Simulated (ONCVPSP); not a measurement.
# Run report: Ru, pseudopotential generation

System: ruthenium (Ru, Z = 44), core [Ar] 3d10, reference valence 4s2 4p6 4d5 (an ion of charge +3), valence charge 16.
Method: ONCV potential, revPBE, scalar-relativistic, made with ONCVPSP 4.0.1.

### Input
```
# ATOM AND REFERENCE CONFIGURATION
# atsym  z   nc   nv     iexc    psfile
  Ru 44.00    6    3  -102130      upf
#
#   n    l    f
    1    0    2.00
    2    0    2.00
    2    1    6.00
    3    0    2.00
    3    1    6.00
    3    2   10.00
    4    0    2.00
    4    1    6.00
    4    2    5.00
#
# PSEUDOPOTENTIAL AND OPTIMIZATION
# lmax
    3
#
#   l,   rc,      ep,       ncon, nbas, qcut
    0    1.75    0.00    3    7    8.10
    1    1.20    0.00    4    9    7.10
    2    2.10    0.00    3    8    6.20
    3    2.00    0.11    4    7    5.70
#
# LOCAL POTENTIAL
# lloc, lpopt,  rc(5),   dvloc0
    4    4    0.90    3.00
#
# VANDERBILT-KLEINMAN-BYLANDER PROJECTORs
# l, nproj, debl
    0    1    2.00
    1    2    1.00
    2    2    1.90
    3    2    0.40
#
# MODEL CORE CHARGE
# icmod, fcfact, rcfact
    3    2.25    1.45
#
# LOG DERIVATIVE ANALYSIS
# epsh1, epsh2, depsh
   -6.00    5.00    0.04
#
# OUTPUT GRID
# rlmax, drl
    6.00    0.01
#
# TEST CONFIGURATIONS
# ncnf
    4
# nvcnf
#   n    l    f
    4
    4    0    2.00
    4    1    6.00
    4    2    7.00
    5    0    1.00
#
    3
    4    0    2.00
    4    1    6.00
    4    2    7.00
#
    3
    4    0    2.00
    4    1    6.00
    4    2    6.00
#
    4
    4    0    2.00
    4    1    6.00
    4    2    6.00
    5    0    2.00
#
```

Hardware: 1 CPU thread, shared host.

Launched with:
```bash
oncvpsp.x < Ru.dat > Ru.out
```

### Output (extracts)
```
ONCVPSP  (Optimized Norm-Conservinng Vanderbilt PSeudopotential)
scalar-relativistic version 4.0.1

#   n    l    f        energy (Ha)
    1    0    2.00    -8.0753305E+02
    2    0    2.00    -1.1722994E+02
    2    1    6.00    -1.0511615E+02
    3    0    2.00    -2.1719228E+01
    3    1    6.00    -1.7738781E+01
    3    2   10.00    -1.1340141E+01
    4    0    2.00    -4.0797444E+00
    4    1    6.00    -2.9645804E+00
    4    2    5.00    -1.3700425E+00

Reference configufation results
  iterations    20
  all-electron total energy (Ha)   -4.52891090D+03

Begin loop to  construct optimized pseudo wave functions
and semi-local pseudopoentials for all angular momenta

Calculating optimized projector #   1

 for l=   0

    Fraction of norm inside rc  0.969405
    Optimizing pswf for qcut=   8.10 a_B^-1,  ecut=  32.82 Ha
    Residual kinetic energy error=  2.03D-07 Ha

    Energy error per electron        Cutoff
         Ha          eV             Ha
         0.01000     0.27211       15.31
         0.00100     0.02721       20.56
         0.00010     0.00272       24.67
         0.00001     0.00027       27.84

WARNING wellstate: negative energy specified for n= 5 l=  1
WARNING scattering state with energy  0.25000000
WARNING will be used for the first projector

   Wellstate for l =  1  n =  6
     eigenvalue =   0.2500
     asymptotic potential =   0.7500
     half-point radius =  2.7869

Calculating optimized projector #   1

 for l=   1

    Fraction of norm inside rc  0.633697
    Optimizing pswf for qcut=   7.11 a_B^-1,  ecut=  25.26 Ha
    Residual kinetic energy error=  2.64D-03 Ha

    Energy error per electron        Cutoff
         Ha          eV             Ha
         0.01000     0.27211       16.94
         0.00100     0.02721       49.73
         0.00010     0.00272      179.09
         0.00001     0.00027      207.70

Calculating optimized projector #   2

 for l=   1

    Fraction of norm inside rc  0.027488
    Optimizing pswf for qcut=   7.11 a_B^-1,  ecut=  25.26 Ha
    Residual kinetic energy error=  5.05D-04 Ha

    Energy error per electron        Cutoff
         Ha          eV             Ha
         0.01000     0.27211        9.25
         0.00100     0.02721       21.70
         0.00010     0.00272       45.38
         0.00001     0.00027      118.08

   Wellstate for l =  2  n =  6
     eigenvalue =   0.5300
     asymptotic potential =   1.0300
     half-point radius =  3.9368

Calculating optimized projector #   1

 for l=   2

    Fraction of norm inside rc  0.873652
    Optimizing pswf for qcut=   6.19 a_B^-1,  ecut=  19.19 Ha
    Residual kinetic energy error=  3.37D-05 Ha

    Energy error per electron        Cutoff
         Ha          eV             Ha
         0.01000     0.27211       13.09
         0.00100     0.02721       15.80
         0.00010     0.00272       18.07
         0.00001     0.00027       43.53

Calculating optimized projector #   2

 for l=   2

    Fraction of norm inside rc  0.089262
    Optimizing pswf for qcut=   6.19 a_B^-1,  ecut=  19.19 Ha
    Residual kinetic energy error=  8.90D-05 Ha

    Energy error per electron        Cutoff
         Ha          eV             Ha
         0.01000     0.27211       12.91
         0.00100     0.02721       16.21
         0.00010     0.00272       19.60
         0.00001     0.00027       51.12

   Wellstate for l =  3  n =  5
     eigenvalue =   0.1100
     asymptotic potential =   0.6100
     half-point radius =  5.3040

   Wellstate for l =  3  n =  5
     eigenvalue =   0.5100
     asymptotic potential =   1.0100
     half-point radius =  3.6201

Calculating optimized projector #   1

 for l=   3

    Fraction of norm inside rc  0.205255
    Optimizing pswf for qcut=   5.71 a_B^-1,  ecut=  16.28 Ha
    Residual kinetic energy error=  2.30D-03 Ha

    Energy error per electron        Cutoff
         Ha          eV             Ha
         0.01000     0.27211       13.37
         0.00100     0.02721       23.42
         0.00010     0.00272       46.96
         0.00001     0.00027       54.80

Calculating optimized projector #   2

 for l=   3

    Fraction of norm inside rc  0.257580
    Optimizing pswf for qcut=   5.71 a_B^-1,  ecut=  16.28 Ha
    Residual kinetic energy error=  6.14D-03 Ha

    Energy error per electron        Cutoff
         Ha          eV             Ha
         0.01000     0.27211       15.41
         0.00100     0.02721       20.52
         0.00010     0.00272       43.24
         0.00001     0.00027       67.46

Construct Vanderbilt / Kleinmman-Bylander projectors

B matrix Hermiticity error, ll=   1
   1   2   -2.9712E-04

  Orthonormal projector coefficients  9.4155E+00  2.7348E+00

B matrix Hermiticity error, ll=   2
   1   2   -1.3426E-04

  Orthonormal projector coefficients  6.0513E+00 -1.0795E+00

B matrix Hermiticity error, ll=   3
   1   2   -1.7501E-05

  Orthonormal projector coefficients -8.7922E+00 -3.5434E+00

Model core correction analysis
  based on d2Exc/dn_idn_j

d2excae - all-electron derivatives

   -3.581202D-02   -3.206359D-02   -2.151382D-02
   -3.206384D-02   -3.023647D-02   -2.284560D-02
   -2.151400D-02   -2.284558D-02   -2.388809D-02

d2excps - pseudofunction derivatives with no core correction

   -4.596673D-02   -3.519520D-02   -2.033127D-02
   -3.519670D-02   -3.291255D-02   -2.305071D-02
   -2.033133D-02   -2.305063D-02   -2.536818D-02

rms 2nd derivative error    3.872600E-03

rmatch, rhocmatch    0.6976   14.8171

Teter function model core charge with specified parameters

d2excps - pseudofunction derivatives with core correction

   -3.403041D-02   -3.015114D-02   -1.902888D-02
   -3.015120D-02   -2.956443D-02   -2.209926D-02
   -1.902876D-02   -2.209908D-02   -2.519997D-02

rms 2nd derivative error    1.703857E-03

Pseudoatom total energy  -92.343855

Diagnostic tests using Vanderbilt-Kleinman-Bylander pseudopotentials
  1 or more projectors used as specified by nproj input data

   l    rcore       rmatch      e in        delta e   norm test  slope test

   0   1.7526081   1.8058211  -4.0797444   0.0000012   1.0000061   0.9999907

   1   1.2022978   1.2388021  -2.9645804  -0.0000290   1.0001546   1.0001950
   1   1.2022978   1.2388021   0.2500000   0.0000065   1.0004808   1.0004808

   2   2.1097074   2.1737627  -1.3700425  -0.0000451   1.0000284   0.9999943
   2   2.1097074   2.1737627   0.5299575  -0.0000759   1.0001703   1.0001703

   3   2.0111218   2.0721839   0.1100000   0.0000094   1.0000798   1.0000798
   3   2.0111218   2.0721839   0.5100000   0.0000051   1.0001256   1.0001256

 Testing for bound ghosts
   n   l    E NL Schr. Eq   E Basis Diag.   E Cutoff

   1   0       -4.079743       -4.079523     42.08

   2   1       -2.964609       -2.964185    273.12

   3   2       -1.370088       -1.370024     77.66

   4   3       -0.366223       -0.314771     73.04

 Testing for highly-localized positive-energy ghosts
       l    <radius>/rc     E Basis Diag.   E Cutoff

       0        0.989939       -1.237920     42.08  WARNING - GHOST(+)

Test configuration 0

   n   l     f        eae           eps        diff
   1   0  2.0000 -807.53305419
   2   0  2.0000 -117.22993966
   2   1  6.0000 -105.11614894
   3   0  2.0000  -21.71922828
   3   1  6.0000  -17.73878115
   3   2 10.0000  -11.34014088
   4   0  2.0000   -4.07974442   -4.07974324    1.18D-06
   4   1  6.0000   -2.96458038   -2.96460941   -2.90D-05
   4   2  5.0000   -1.37004249   -1.37008763   -4.51D-05

    Total energies and differences
      AE_ref= -4.52891090D+03  AE_tst= -4.52891090D+03  dif=  0.00D+00
      PS_ref= -9.23438549D+01  PS_tst= -9.23438549D+01  dif= -4.69D-13
      PSP excitation error=  4.69D-13

Test configuration 1

psatom: WARNING lschvkbb convergence error n,l,iter=   2   0   2
ea(ii),et,emin,emax -3.804622E-01 -4.185085E-01 -4.185085E-01 -4.185085E-01
run_config: WARNING for fully non-local PS atom, stg. 2
 WARNING no output for configuration 2

Test configuration 2

   n   l     f        eae           eps        diff
   1   0  2.0000 -806.49711306
   2   0  2.0000 -116.18336505
   2   1  6.0000 -104.07022018
   3   0  2.0000  -20.68078287
   3   1  6.0000  -16.70034738
   3   2 10.0000  -10.30033689
   4   0  2.0000   -3.07512671   -3.07771779   -2.59D-03
   4   1  6.0000   -1.97593899   -1.97699344   -1.05D-03
   4   2  7.0000   -0.45768285   -0.45931718   -1.63D-03

    Total energies and differences
      AE_ref= -4.52891090D+03  AE_tst= -4.53069864D+03  dif= -1.79D+00
      PS_ref= -9.23438549D+01  PS_tst= -9.41351438D+01  dif= -1.79D+00
      PSP excitation error=  3.54D-03

Test configuration 3

   n   l     f        eae           eps        diff
   1   0  2.0000 -806.97427874
   2   0  2.0000 -116.66480238
   2   1  6.0000 -104.55135869
   3   0  2.0000  -21.16001132
   3   1  6.0000  -17.17957685
   3   2 10.0000  -10.78002498
   4   0  2.0000   -3.54363760   -3.54613850   -2.50D-03
   4   1  6.0000   -2.43807781   -2.43973669   -1.66D-03
   4   2  6.0000   -0.88401462   -0.88619038   -2.18D-03

    Total energies and differences
      AE_ref= -4.52891090D+03  AE_tst= -4.53003345D+03  dif= -1.12D+00
      PS_ref= -9.23438549D+01  PS_tst= -9.34678723D+01  dif= -1.12D+00
      PSP excitation error=  1.47D-03

Test configuration 4

psatom: WARNING lschvkbb convergence error n,l,iter=   2   0   2
ea(ii),et,emin,emax -6.949633E-01 -7.644596E-01 -7.644596E-01 -7.644596E-01
run_config: WARNING for fully non-local PS atom, stg. 2
 WARNING no output for configuration 5
```

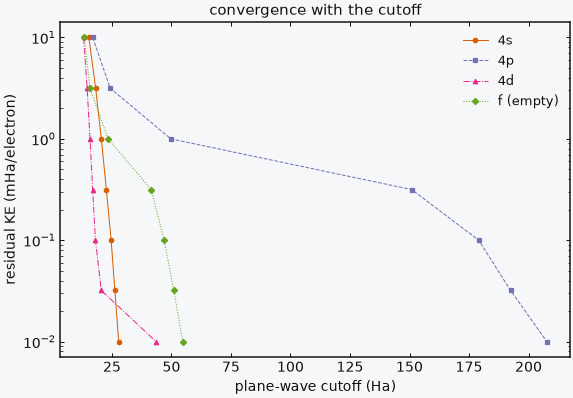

Figure 1. Residual kinetic energy of the pseudo-waves (the first of each channel, and further valence shells) beyond the plane-wave cutoff, as the generator prints it.

- Cutoffs for the occupied states: 50 Ha for 1 mHa and 179 Ha for 0.1 mHa per electron. The first is set by 4p.
- Cutoffs for 1 mHa per electron: 4p: 50 Ha; f (empty): 23 Ha; 4s: 21 Ha; 4d: 16 Ha.
- Hardest wave at 1 mHa per electron: 4p, with rc = 1.20 bohr and qcut = 7.1 1/bohr. The optimisation minimises, but can't always remove, the kinetic energy above qcut²/2 = 25.2 Ha, and a larger rc would as a rule soften the wave at some cost in transferability.

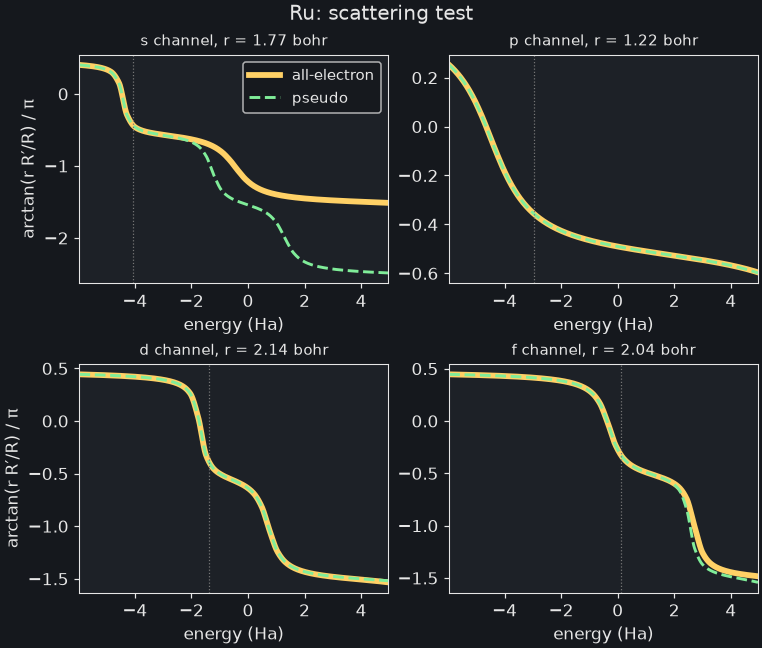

Figure 2. Unwrapped phase arctan(r R′/R) in units of π against energy, all-electron (solid) and pseudo (dashed); the pseudo phase is matched to the all-electron one at the reference energy. Here R(r) is the radial function. The dotted line marks the reference energy of the channel.

- Ghost states: Going away from the reference energies, the phases part by more than π/2 in: s at about -1.0 Ha (above its reference energy, pseudo phase lower, at the flagged ghost). Such a step is either a state that only one of the two atoms has or an ordinary level shifted in energy. The separate test gives: no bound ghost flagged; GHOST(+) flagged for s at -33.7 eV.
- Range over which the phases agree within 0.05 rad: s: up to about -2.4 Ha; p: over the whole range drawn; d: over the whole range drawn; f: up to about 2.1 Ha.

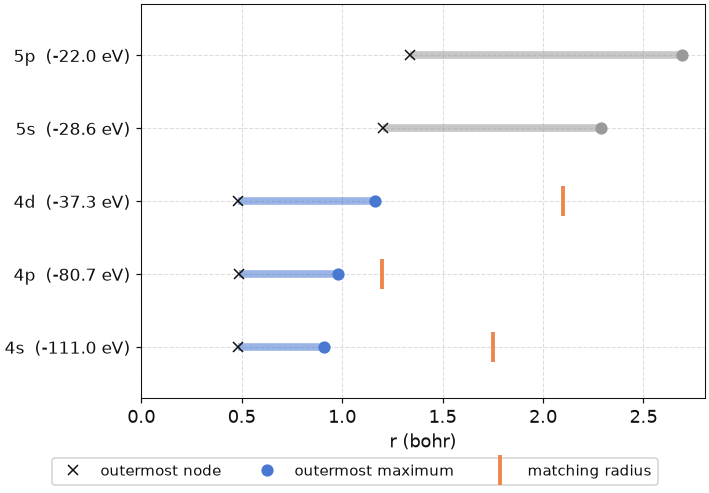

Figure 3. Outer shells of the all-electron reference atom: each bar runs from the outermost node (or the nucleus) to the outermost maximum of u(r); the tick is the radius chosen for the pseudo-wave. Shells without a tick have no pseudo-wave of their own. Levels, nodes and maxima are from ld1.x, scalar-relativistic.

- Radii against the shells: 4s: 1.75 bohr, outside the maximum; 4p: 1.20 bohr, outside the maximum; 4d: 2.10 bohr, outside the maximum.

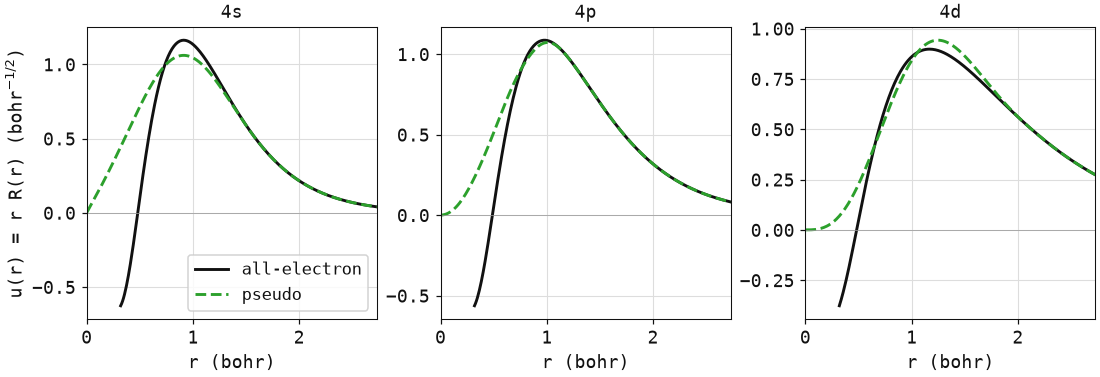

Figure 4. Pseudo-waves (dashed) against the all-electron radial functions (solid). The innermost oscillations of some all-electron curves aren't drawn. Reference configuration 4s2 4p6 4d5.

- Matching radii: 4s at 1.75 bohr; 4p at 1.20 bohr; 4d at 2.10 bohr. The curves merge smoothly, so the plot gives these only roughly.
- Nodes of the pseudo-waves: 4s has no node; 4p has no node; 4d has no node.

### Key numbers

- outcome: generated
- cutoffs needed: 50 Ha and 179 Ha (the cutoffs at which the residual kinetic energy of the hardest occupied pseudo-wave falls to 1 and 0.1 mHa per electron)
- ghost test: no bound ghost flagged; GHOST(+) flagged for s at -33.7 eV
- configuration tests: 2 of 4 tests not solved
- rms error of d²Exc/dni dnj: 3.87 mHa without and 1.70 mHa with the model core
- largest excitation error among the tests solved: +96 meV (all-electron minus pseudo) for 4s2 4p6 4d7
- range over which the phases arctan(r R′/R) at the test radius agree within 0.05 rad (a looser test near the poles than one of phase shifts): s: up to about -2.4 Ha; p: over the whole range computed; d: over the whole range computed; f: up to about 2.1 Ha
- wall time: 7.7 s

### Notes

The scattering phases part by more than π/2 and stay apart in s from about −1.0 Ha: a level there is either far displaced or one that only the pseudo-atom has. Warnings of the program, in the generation or the tests: wellstate: negative energy specified for n= 5 l= 1; psatom: WARNING lschvkbb convergence error n,l,iter= 2 0 2.
